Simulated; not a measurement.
## Electronic structure of AlFH2N2 in real space

The calculation's input:

```
crystal:
  periodic: [false, false, false]
  atoms:
    - {symbol: Al, position_ang: [-2.175286, -1.486684, 0.585942]}
    - {symbol: F, position_ang: [-2.048660, -2.126794, -0.948748]}
    - {symbol: N, position_ang: [-3.977219, -1.354266, 1.279134]}
    - {symbol: "N", position_ang: [-3.619797, -0.254438, 0.804027]}
    - {symbol: H, position_ang: [-0.937073, -1.362077, 1.528197]}
    - {symbol: H, position_ang: [-4.304891, 0.530944, 0.819527]}
basis:
  gaussian:
    orbitals: def2-TZVPD
hamiltonian:
  xc: pbe0
output: {forces: true, orbitals: {seedname: orbitals}}
```

Command:

```sh
dft run input.yaml --threads 1 --pin off --max-ram 2610MiB --events-out events.jsonl --progress --plain --runs-dir runs
```

Geometry: B3LYP-D3(BJ)/def2-SVP.

Theory: isolated molecule in a Gaussian basis; Kohn-Sham density functional theory, functional PBE0.

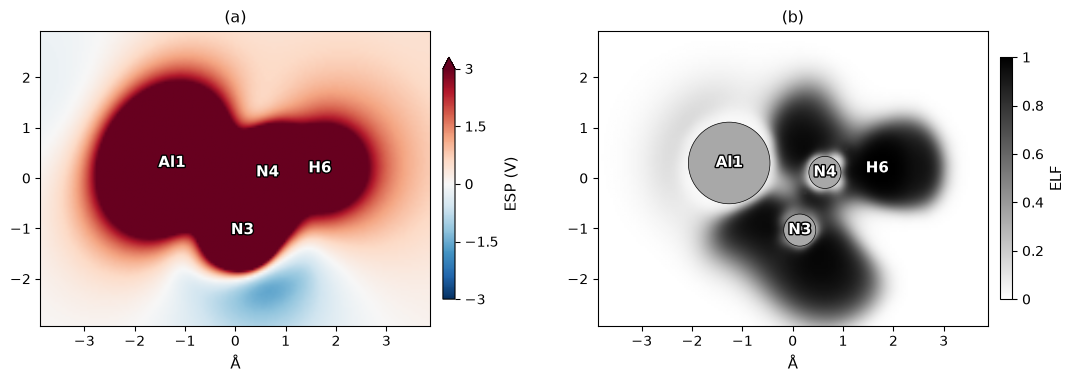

Figure 1. (a) electrostatic potential; (b) electron localisation function on the plane of atoms Al1, N4 and N3. Grey discs cover the atomic cores in the ELF map.

**Read the bonding off the picture.**

The section cuts through Al, N and H sites.
N–N (1.25 Å): the ELF peaks at about 0.90 between the atoms, as expected for localised, covalent bonding.
Al–N (1.91 Å): the ELF peaks at about 0.80 in the valence shell of N, 0.6 Å from its nucleus, and is about 0.35 at the midpoint.
N–H (1.04 Å): the ELF climbs to about 1 towards the hydrogen, as it does in any bond to H: an ordinary covalent bond to hydrogen.
The ELF also peaks beside N3, away from the bonds: lone-pair regions.
In this plane, outside the dense part of the molecule, the potential is most negative (−1.6 V) near N3.

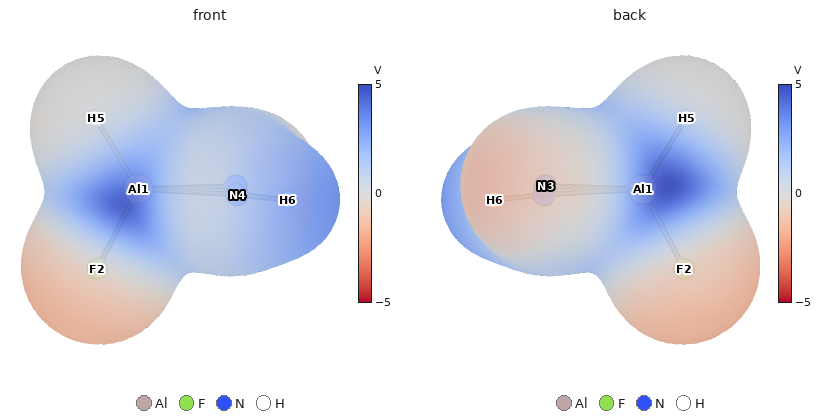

Figure 2. The electrostatic potential painted on the density surface at 0.004 e/bohr³, seen from the front and from behind; red is negative and blue positive.

**Where is the surface potential most negative and most positive?**

The most negative region (about −1.5 V) lies over F2, the most positive (about +4.5 V) over Al1.

**How polar is the molecule by this calculation?**

Its dipole moment is 2.65 D.

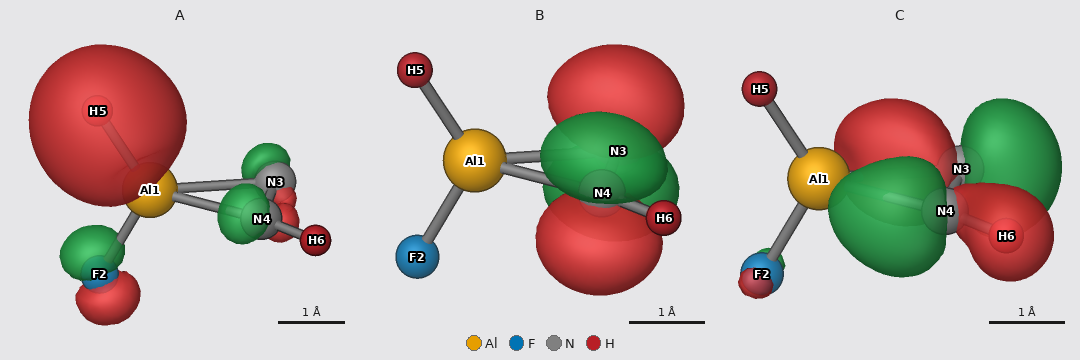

Figure 3. Three frontier orbitals at ±0.15 Å⁻³ᐟ² (green and red are the two phases), in no order.

**Which picture is the HOMO−1, the HOMO and the LUMO?**

A is the HOMO−1 (−9.57 eV). It lies mainly on H5 (about 50 %), Al1 (about 35 %) and F2 (about 10 %). C is the HOMO (−7.18 eV). It lies mainly on N3 (about 55 %), N4 (about 25 %), Al1 (about 15 %) and H6 (about 5 %). B is the LUMO (−2.39 eV). By Hirshfeld shares it lies mainly on N3 (about 50 %) and N4 (about 35 %); π-antibonding (π*) across N3–N4.

**What is the HOMO–LUMO gap?**

4.79 eV between the orbital energies.

The run behind this (6 atoms in its input) took 11 s (wall time) on one thread of AMD EPYC (Zen 3). The host was shared with other jobs. The program was a development build.
